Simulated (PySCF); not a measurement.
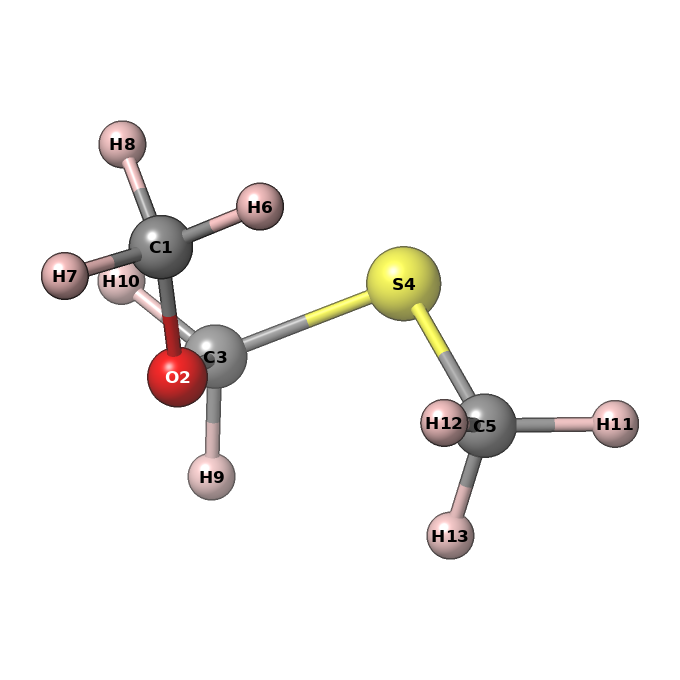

C3 lies behind O2. The molecule seen a little off the O2–C3 bond, O2 in front. Distant atoms are faded towards the background colour. Geometry: a frame of a GFN2-xTB molecular-dynamics simulation, not a minimum.

Q: What is the torsion angle C1–O2–C3–S4? The sign is positive where the front bond must turn clockwise to cover the back bond.

A: 68°, synclinal (gauche).

Time and hardware: the PBE0/pcSseg-1 NMR shielding run behind this (13 atoms in its input) took 26 s on one thread (processor not recorded).
